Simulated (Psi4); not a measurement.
# Single-point calculation, with input and output: MgO

- system: MgO (magnesium oxide), SMILES [O]=[Mg]
- method: CCSD(T)/cc-pVTZ, RHF (Psi4 1.11)

The geometry was optimised with mp2/6-31G*.

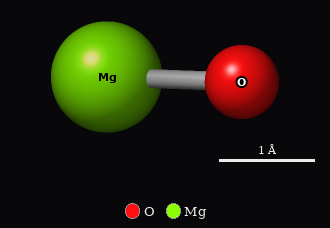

*The structure (ball-and-stick view, seen at a tilt). Sticks mark near contacts.*

Bond lengths as drawn: Mg–O 1.73 Å.

### Input file (calc.py)
```python
import psi4

psi4.set_memory(1600000000)
psi4.set_num_threads(1)
psi4.set_output_file('mgo.out', False)

with open('mgo.xyz') as f:
    atoms = ''.join(f.readlines()[2:])
m = psi4.geometry('0 1\n' + atoms + 'symmetry c1')

options = {'basis': 'cc-pVTZ', 'scf_type': 'pk', 'freeze_core': 'true'}
psi4.set_options(options)

e, wfn = psi4.energy('ccsd(t)', return_wfn=True)
print(f'total energy {e:.8f} hartree = {e * 27.211386:.5f} eV')
for k, v in sorted(psi4.core.scalar_variables().items()):
    print(f'{k:45s} {v:18.10f}')
```

### File mgo.xyz
```
2
MgO
O      0.000000     0.000000    -0.046148
Mg     0.000000     0.000000     1.687842
```

Hardware: 1 thread of Intel Xeon @ 3.00GHz (Skylake/Cascade Lake), 12 GiB of memory available, shared host.

Launched with:
```bash
python calc.py
```

### Output
```
Psi4 1.11 release

   => Loading Basis Set <=

    Name: CC-PVTZ
    Role: ORBITAL
    Keyword: BASIS

         ---------------------------------------------------------
                                   SCF
                              RHF Reference
                        1 Threads,   1525 MiB Core
         ---------------------------------------------------------

  ==> Geometry <==

    Molecular point group: c1
    Full point group: C_inf_v

    Geometry (in Angstrom), charge = 0, multiplicity = 1:

       Center              X                  Y                   Z               Mass
    ------------   -----------------  -----------------  -----------------  -----------------
         O            0.000000000000     0.000000000000    -1.040266830780    15.994914619570
         MG           0.000000000000     0.000000000000     0.693723169220    23.985041697000

  Running in c1 symmetry.

  Rotational constants: A = ************  B =      0.58428  C =      0.58428 [cm^-1]
  Rotational constants: A = ************  B =  17516.36287  C =  17516.36287 [MHz]
  Nuclear repulsion =   29.297177160375789

  Charge       = 0
  Multiplicity = 1
  Electrons    = 20
  Nalpha       = 10
  Nbeta        = 10

  ==> Algorithm <==

  SCF Algorithm Type is PK.
  DIIS enabled.
  MOM disabled.
  Fractional occupation disabled.
  Guess Type is SAD.
  Energy threshold   = 1.00e-08
  Density threshold  = 1.00e-08
  Integral threshold = 1.00e-12

  ==> Primary Basis <==

  Basis Set: CC-PVTZ
    Blend: CC-PVTZ
    Number of shells: 22
    Number of basis functions: 64
    Number of Cartesian functions: 74
    Spherical Harmonics?: true
    Max angular momentum: 3

  ==> Integral Setup <==

  Using in-core PK algorithm.
   Calculation information:
      Number of atoms:                   2
      Number of AO shells:              22
      Number of primitives:             98
      Number of atomic orbitals:        74
      Number of basis functions:        64

      Integral cutoff                 1.00e-12
      Number of threads:                 1

  Performing in-core PK
  Using 4328480 doubles for integral storage.
  We computed 32131 shell quartets total.
  Whereas there are 32131 unique shell quartets.

  ==> DiskJK: Disk-Based J/K Matrices <==

    J tasked:                  Yes
    K tasked:                  Yes
    wK tasked:                  No
    Memory [MiB]:             1144
    Schwarz Cutoff:          1E-12

  Minimum eigenvalue in the overlap matrix is 1.0206686884E-03.
  Reciprocal condition number of the overlap matrix is 2.5395985592E-04.
    Using symmetric orthogonalization.

  ==> Pre-Iterations <==

  SCF Guess: Superposition of Atomic Densities via on-the-fly atomic UHF (no occupation information).

   -------------------------
    Irrep   Nso     Nmo
   -------------------------
     A         64      64
   -------------------------
    Total      64      64
   -------------------------

  ==> Iterations <==

                        Total Energy        Delta E     RMS |[F,P]|

   @RHF iter SAD:  -273.39519133448368   -2.73395e+02   0.00000e+00
   @RHF iter   1:  -274.00514231587670   -6.09951e-01   1.34326e-02 DIIS/ADIIS
   @RHF iter   2:  -269.88126064040313    4.12388e+00   3.53745e-02 DIIS/ADIIS
   @RHF iter   3:  -274.36071237266361   -4.47945e+00   1.91963e-03 DIIS/ADIIS
   @RHF iter   4:  -274.36876988178483   -8.05751e-03   1.15946e-03 DIIS/ADIIS
   @RHF iter   5:  -274.37144739430676   -2.67751e-03   7.52052e-04 DIIS/ADIIS
   @RHF iter   6:  -274.37344242372666   -1.99503e-03   4.33503e-04 DIIS/ADIIS
   @RHF iter   7:  -274.37493711892103   -1.49470e-03   1.56946e-04 DIIS/ADIIS
   @RHF iter   8:  -274.37526346258142   -3.26344e-04   4.00835e-05 DIIS
   @RHF iter   9:  -274.37526809268820   -4.63011e-06   1.41721e-05 DIIS
   @RHF iter  10:  -274.37526843446142   -3.41773e-07   9.27738e-07 DIIS
   @RHF iter  11:  -274.37526846868650   -3.42251e-08   6.30111e-07 DIIS
   @RHF iter  12:  -274.37526846959435   -9.07846e-10   1.05172e-07 DIIS
   @RHF iter  13:  -274.37526846963101   -3.66640e-11   2.25541e-08 DIIS
   @RHF iter  14:  -274.37526846963272   -1.70530e-12   1.50789e-09 DIIS
  Energy and wave function converged.

  ==> Post-Iterations <==

    Orbital Energies [Eh]
    ---------------------

    Doubly Occupied:

       1A    -49.042502     2A    -20.437569     3A     -3.785724
       4A     -2.302492     5A     -2.302492     6A     -2.300532
       7A     -1.081291     8A     -0.353261     9A     -0.353261
      10A     -0.315726

    Virtual:

      11A     -0.044786    12A      0.046298    13A      0.046298
      14A      0.085668    15A      0.135225    16A      0.173512
      17A      0.173512    18A      0.262831    19A      0.308142
      20A      0.308142    21A      0.390562    22A      0.390562
      23A      0.470353    24A      0.685135    25A      0.685135
      26A      0.733914    27A      0.859927    28A      0.900876
      29A      0.900876    30A      0.905554    31A      0.905554
      32A      0.936182    33A      0.936182    34A      0.969378
      35A      0.969378    36A      0.976723    37A      1.062290
      38A      1.062290    39A      1.077611    40A      1.077611
      41A      1.112361    42A      1.517374    43A      1.849063
      44A      1.988232    45A      1.988232    46A      2.337079
      47A      2.337079    48A      2.688574    49A      4.344463
      50A      4.344463    51A      4.690647    52A      5.733223
      53A      5.737059    54A      5.737059    55A      5.738999
      56A      5.738999    57A      5.751793    58A      5.751793
      59A      6.929807    60A      6.929807    61A      7.156575
      62A      7.156575    63A      7.263300    64A      9.751673

    Final Occupation by Irrep:
              A
    DOCC [    10 ]
    NA   [    10 ]
    NB   [    10 ]

  @RHF Final Energy:  -274.37526846963272

   => Energetics <=

    Nuclear Repulsion Energy =             29.2971771603757887
    One-Electron Energy =                -442.7951949541460976
    Two-Electron Energy =                 139.1227493241376010
    Total Energy =                       -274.3752684696327151

Computation Completed

Properties will be evaluated at   0.000000,   0.000000,   0.000000 [a0]

Properties computed using the SCF density matrix

 Multipole Moments:

 ------------------------------------------------------------------------------------
     Multipole            Electronic (a.u.)      Nuclear  (a.u.)        Total (a.u.)
 ------------------------------------------------------------------------------------

 L = 1.  Multiply by 2.5417464519 to convert [e a0] to [Debye]
 Dipole X            :          0.0000000            0.0000000            0.0000000
 Dipole Y            :          0.0000000            0.0000000            0.0000000
 Dipole Z            :          3.3176746            0.0048063            3.3224809
 Magnitude           :                                                    3.3224809

 ------------------------------------------------------------------------------------

	total time  =          4 seconds =       0.07 minutes
 MINTS: Wrapper to libmints.

   Calculation information:
      Number of threads:                 1
      Number of atoms:                   2
      Number of AO shells:              22
      Number of SO shells:              22
      Number of primitives:             98
      Number of atomic orbitals:        74
      Number of basis functions:        64

      Number of irreps:                  1
      Integral cutoff                 1.00e-12
      Number of functions per irrep: [  64 ]

 OEINTS: Overlap, kinetic, potential, dipole, and quadrupole integrals
         stored in file 35.

      Computing two-electron integrals...done
      Computed 436431 non-zero two-electron integrals.
        Stored in file 33.

	Wfn Parameters:
	--------------------
	Wavefunction         = CCSD_T
	Number of irreps     = 1
	Number of MOs        = 64
	Number of active MOs = 58
	AO-Basis             = NONE
	Semicanonical        = false
	Reference            = RHF
	Print Level          = 1

	IRREP	# MOs	# FZDC	# DOCC	# SOCC	# VIRT	# FZVR
	-----	-----	------	------	------	------	------
	 A	   64	    6	    4	    0	    54	    0
	Transforming integrals...
	IWL integrals will be deleted.
	(OO|OO)...
	Presorting SO-basis two-electron integrals.
	Sorting File: SO Ints (nn|nn) nbuckets = 1
	Constructing frozen core operators
	Starting first half-transformation.
	Sorting half-transformed integrals.
	First half integral transformation complete.
	Starting second half-transformation.
	Two-electron integral transformation complete.
	(OO|OV)...
	Starting second half-transformation.
	Two-electron integral transformation complete.
	(OO|VV)...
	Starting second half-transformation.
	Two-electron integral transformation complete.
	(OV|OO)...
	Starting first half-transformation.
	Sorting half-transformed integrals.
	First half integral transformation complete.
	Starting second half-transformation.
	Two-electron integral transformation complete.
	(OV|OV)...
	Starting second half-transformation.
	Two-electron integral transformation complete.
	(OV|VV)...
	Starting second half-transformation.
	Two-electron integral transformation complete.
	(VV|OO)...
	Starting first half-transformation.
	Sorting half-transformed integrals.
	First half integral transformation complete.
	Starting second half-transformation.
	Two-electron integral transformation complete.
	(VV|OV)...
	Starting second half-transformation.
	Two-electron integral transformation complete.
	(VV|VV)...
	Starting second half-transformation.
	Two-electron integral transformation complete.
	Frozen core energy     =   -283.56541782873830

	Size of irrep 0 of <ab|cd> integrals:      8.503 (MW) /     68.024 (MB)
	Total:                                     8.503 (MW) /     68.024 (MB)

	Size of irrep 0 of <ia|bc> integrals:      0.630 (MW) /      5.039 (MB)
	Total:                                     0.630 (MW) /      5.039 (MB)

	Size of irrep 0 of tijab amplitudes:       0.047 (MW) /      0.373 (MB)
	Total:                                     0.047 (MW) /      0.373 (MB)

	Nuclear Rep. energy          =     29.29717716037579
	SCF energy                   =   -274.37526846963272
	One-electron energy          =    -36.00697842126829
	Two-electron energy          =     15.89995061999809
	Reference energy             =   -274.37526846963272

	total time  =          1 seconds =       0.02 minutes
            **************************
            *                        *
            *        CCENERGY        *
            *                        *
            **************************

    Nuclear Rep. energy (wfn)     =   29.297177160375789
    SCF energy          (wfn)     = -274.375268469632715
    Reference energy    (file100) = -274.375268469632715

    Input parameters:
    -----------------
    Wave function   =     CCSD_T
    Reference wfn   =     RHF
    Brueckner       =     No
    Memory (Mbytes) =     1600.0
    Maxiter         =     50
    R_Convergence   =     1.0e-07
    E_Convergence   =     1.0e-06
    Restart         =     Yes
    DIIS            =     Yes
    AO Basis        =     NONE
    ABCD            =     NEW
    Cache Level     =     2
    Cache Type      =     LOW
    Print Level     =     1
    Num. of threads =     1
    # Amps to Print =     10
    Print MP2 Amps? =     No
    Analyze T2 Amps =     No
    Print Pair Ener =     No
    Local CC        =     No
    SCS-MP2         =     False
    SCSN-MP2        =     False
    SCS-CCSD        =     False

MP2 correlation energy -0.3275425305663248
                Solving CC Amplitude Equations
                ------------------------------
  Iter             Energy              RMS        T1Diag      D1Diag    New D1Diag    D2Diag
  ----     ---------------------    ---------   ----------  ----------  ----------   --------
     0        -0.327542530566325    0.000e+00    0.000000    0.000000    0.000000    0.254034
     1        -0.274202957964368    1.864e-01    0.053117    0.109722    0.109722    0.201234
     2        -0.297599133791170    1.914e-01    0.034003    0.066852    0.066852    0.248253
     3        -0.304616114146308    3.743e-02    0.041027    0.082367    0.082367    0.269074
     4        -0.306850406516011    1.901e-02    0.050097    0.103121    0.103121    0.295274
     5        -0.306703526560897    6.447e-03    0.050541    0.105098    0.105098    0.298970
     6        -0.306975173668699    3.642e-03    0.051211    0.108486    0.108486    0.302758
     7        -0.306982305067346    1.815e-03    0.051356    0.109988    0.109988    0.303981
     8        -0.306933154019697    1.210e-03    0.051308    0.111362    0.111362    0.304717
     9        -0.307006974184660    6.535e-04    0.051398    0.112197    0.112197    0.305658
    10        -0.307028157512145    1.788e-04    0.051383    0.112325    0.112325    0.305780
    11        -0.307019954503768    7.278e-05    0.051375    0.112312    0.112312    0.305757
    12        -0.307021039207353    3.912e-05    0.051371    0.112322    0.112322    0.305778
    13        -0.307022045203951    1.103e-05    0.051369    0.112320    0.112320    0.305782
    14        -0.307021714201116    6.023e-06    0.051369    0.112322    0.112322    0.305782
    15        -0.307021619917759    2.212e-06    0.051369    0.112320    0.112320    0.305782
    16        -0.307021628676097    6.989e-07    0.051368    0.112320    0.112320    0.305782
    17        -0.307021625561274    3.459e-07    0.051368    0.112320    0.112320    0.305782
    18        -0.307021623184026    1.194e-07    0.051368    0.112320    0.112320    0.305782
    19        -0.307021624355747    5.419e-08    0.051368    0.112320    0.112320    0.305782

    Iterations converged.

    Largest TIA Amplitudes:
              3   0         0.1006601980
              1   2        -0.0425830085
              2   1         0.0425830085
              1   1        -0.0344700385
              2   2        -0.0344700385
              3  16        -0.0239864188
              3  31        -0.0231265338
              3   4        -0.0215004562
              1   6        -0.0214074072
              2   5         0.0214074072

    Largest TIjAb Amplitudes:
      3   3   0   0        -0.2140499272
      3   3   0   7         0.0660436358
      3   3   7   0         0.0660436358
      3   3   0   3        -0.0585920774
      3   3   3   0        -0.0585920774
      3   3   0   4         0.0435293615
      3   3   4   0         0.0435293615
      3   3   0  16        -0.0357263468
      3   3  16   0        -0.0357263468
      1   3   2   0         0.0288974507

    SCF energy       (wfn)                    = -274.375268469632715
    Reference energy (file100)                = -274.375268469632715

    Opposite-spin MP2 correlation energy      =   -0.242287732576589
    Same-spin MP2 correlation energy          =   -0.085254797989736
    Singles MP2 correlation energy            =   -0.000000000000000
    MP2 correlation energy                    =   -0.327542530566325
      * MP2 total energy                      = -274.702811000199063

    Opposite-spin CCSD correlation energy     =   -0.246086328723425
    Same-spin CCSD correlation energy         =   -0.060935295632322
    Singles CCSD correlation energy           =    0.000000000000000
    CCSD correlation energy                   =   -0.307021624355747
      * CCSD total energy                     = -274.682290093988456

            **************************
            *                        *
            *        CCTRIPLES       *
            *                        *
            **************************

    Wave function   =    CCSD_T
    Reference wfn   =      RHF

    Nuclear Rep. energy (wfn)                =   29.297177160375789
    SCF energy          (wfn)                = -274.375268469632715
    Reference energy    (file100)            = -274.375268469632715
    CCSD energy         (file100)            =   -0.307021624355747
    Total CCSD energy   (file100)            = -274.682290093988456

    Number of ijk index combinations:               20
    Approx. words needed per explicit thread:          629856
    Number of threads for explicit ijk threading:    1

    MKL num_threads set to 1 for explicit threading.

    (T) energy                                =   -0.023557394633549
      * CCSD(T) total energy                  = -274.705847488621998
```

### Standard output
```
total energy -274.70584749 hartree = -7475.12685 eV
(T) CORRECTION ENERGY                              -0.0235573946
CC D1 DIAGNOSTIC                                    0.1123201272
CC D2 DIAGNOSTIC                                    0.3057815971
CC NEW D1 DIAGNOSTIC                                0.1123201272
CC T1 DIAGNOSTIC                                    0.0513684210
CCSD CORRELATION ENERGY                            -0.3070216244
CCSD DOUBLES ENERGY                                -0.3070216244
CCSD ITERATIONS                                    19.0000000000
CCSD OPPOSITE-SPIN CORRELATION ENERGY              -0.2460863287
CCSD SAME-SPIN CORRELATION ENERGY                  -0.0609352956
CCSD SINGLES ENERGY                                 0.0000000000
CCSD TOTAL ENERGY                                -274.6822900940
CCSD(T) CORRELATION ENERGY                         -0.3305790190
CCSD(T) TOTAL ENERGY                             -274.7058474886
CURRENT CORRELATION ENERGY                         -0.3305790190
CURRENT ENERGY                                   -274.7058474886
CURRENT REFERENCE ENERGY                         -274.3752684696
DD SOLVATION ENERGY                                 0.0000000000
HF KINETIC ENERGY                                 274.4119598716
HF POTENTIAL ENERGY                              -548.7872283413
HF TOTAL ENERGY                                  -274.3752684696
HF VIRIAL RATIO                                     1.9998662908
MP2 CORRELATION ENERGY                             -0.3275425306
MP2 DOUBLES ENERGY                                 -0.3275425306
MP2 OPPOSITE-SPIN CORRELATION ENERGY               -0.2422877326
MP2 SAME-SPIN CORRELATION ENERGY                   -0.0852547980
MP2 SINGLES ENERGY                                 -0.0000000000
MP2 TOTAL ENERGY                                 -274.7028110002
NUCLEAR REPULSION ENERGY                           29.2971771604
ONE-ELECTRON ENERGY                              -442.7951949541
PCM POLARIZATION ENERGY                             0.0000000000
PE ENERGY                                           0.0000000000
SCF ITERATION ENERGY                             -274.3752684696
SCF ITERATIONS                                     14.0000000000
SCF TOTAL ENERGY                                 -274.3752684696
TWO-ELECTRON ENERGY                               139.1227493241
```

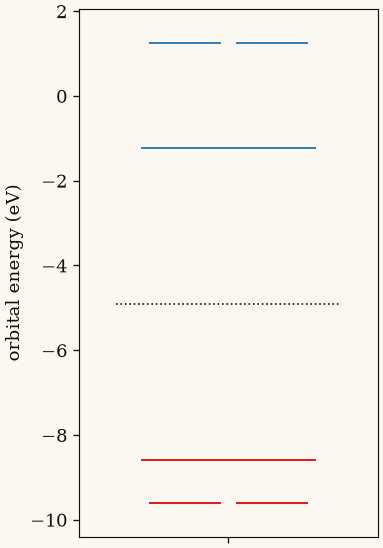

*Orbital energies near the frontier (SCF reference); the dotted line parts filled from empty levels, and levels within 0.02 eV of each other stand side by side.*

Highest filled −8.59 eV, lowest empty −1.22 eV, 7.37 eV apart.

### Results in brief

```csv
quantity,value
outcome,converged
total energy,−274.705847 hartree
SCF energy,−274.375268 hartree
MP2 energy,−274.702811 hartree
CCSD energy,−274.682290 hartree
correlation energy,−0.330579 hartree
(T) correction,−0.023557 hartree
basis functions,64
T1 diagnostic,0.051
HOMO of the SCF reference,−8.59 eV
LUMO of the SCF reference,−1.22 eV
wall time,14 s
peak memory,0.6 GiB
```

### Remarks

Further notes kept with the run: large T1.
